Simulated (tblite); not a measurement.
**C₃H₃P₂ (charge −1): polarizability calculation**

- system: C₃H₃P₂, charge −1, SMILES c1c[p-]cp1
- method: IPEA1-xTB, R-SCC (tblite 0.8.0)

The geometry comes from this level: GFN2-xTB.

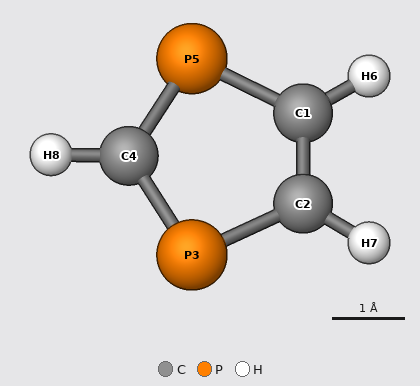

Fig. 1: The input geometry (ball-and-stick view, seen at a tilt; atoms are numbered from 1 in the order of the input). Bond lengths as drawn: C–C 1.37 Å, C–H 1.08 to 1.09 Å and C–P 1.73 to 1.74 Å.

Key numbers:

| quantity | value |
| --- | --- |
| outcome | converged |
| total energy | −14.112969 hartree |
| basis functions | 39 |
| largest force | 1.099 eV/Å |
| HOMO | −4.79 eV |
| LUMO | −1.31 eV |
| hardware | 1 thread of Intel Xeon @ 2.70GHz, 189 GiB of memory available, shared host |
| peak memory | 0.11 GiB |

Notes:

Settings noted for this run: displacement. These settings are looser than, or depart from, a standard set-up, so the numbers are not reference values for this system.

Input file (run.py):
```python
"""IPEA1-xTB finite-field polarizability"""
import json
import numpy as np
from tblite.interface import Calculator
from tblite.library import ffi
from tblite.interface import symbols_to_numbers

symbols = list(map(str, np.loadtxt("input.xyz", skiprows=2, usecols=0, dtype=str, ndmin=1)))
numbers = np.array(symbols_to_numbers(symbols))
positions = np.loadtxt("input.xyz", skiprows=2, usecols=(1, 2, 3), ndmin=2) / 0.529177210903

def dipole(field):
    tb = Calculator("IPEA1-xTB", numbers, positions, charge=-1, uhf=0)
    tb.set("verbosity", 0)
    tb.set("accuracy", 0.01)
    tb.add("electric-field", ffi.new("double[3]", list(field)))
    return tb.singlepoint()

F = 0.03  # field step, atomic units
sp = dipole([0.0, 0.0, 0.0])
alpha = np.array([(dipole(F * v).get('dipole') - dipole(-F * v).get('dipole')) / (2 * F) for v in np.eye(3)])
print(f"E = {sp.get('energy'):.8f} Eh")
print("polarizability tensor (bohr^3)")
for row in alpha:
    print("".join(f"{v:12.4f}" for v in row))
w = np.linalg.eigvalsh((alpha + alpha.T) / 2)
print("principal values", np.round(w, 3), " isotropic %.3f" % w.mean())
out = {k: np.asarray(sp.get(k)).tolist() for k in ("energy", "gradient", "charges", "dipole", "orbital-energies", "orbital-occupations")}
out.update(symbols=symbols, positions=(positions * 0.529177210903).tolist(), alpha=alpha.tolist())
json.dump(out, open("results.json", "w"))
```

File input.xyz:
```
8

C      0.167780     0.994870     0.510560
C      1.090380     0.005650     0.299910
P      0.548600    -1.434770    -0.520850
C     -1.067890    -0.849340    -0.688120
P     -1.455200     0.713590    -0.062690
H      0.419540     1.923510     1.013150
H      2.122090     0.097880     0.624330
H     -1.825310    -1.451400    -1.176280
```

Run as:
```bash
python run.py
```

The program's output:
```
E = -14.11296864 Eh
polarizability tensor (bohr^3)
    105.8297    -14.4047      7.2846
    -14.3492    102.1205     18.4378
      7.2733     18.5309     64.2789
principal values [ 53.791  98.925 119.513]  isotropic 90.743
```

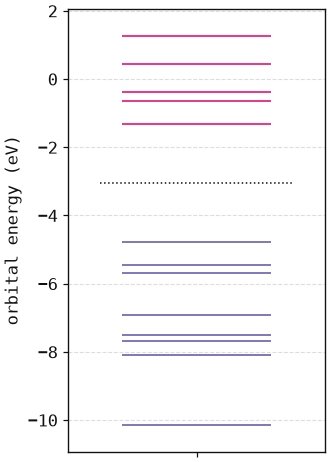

Fig. 2: Orbital energies near the frontier; the dotted line parts filled from empty levels, and levels within 0.02 eV of each other stand side by side. Highest filled −4.79 eV, lowest empty −1.31 eV, 3.48 eV apart.

The tblite run behind this (8 atoms in its input) took 0.28 s of wall time on one thread of Intel Xeon at 2.7 GHz. The machine was shared with other jobs, which can slow a run.
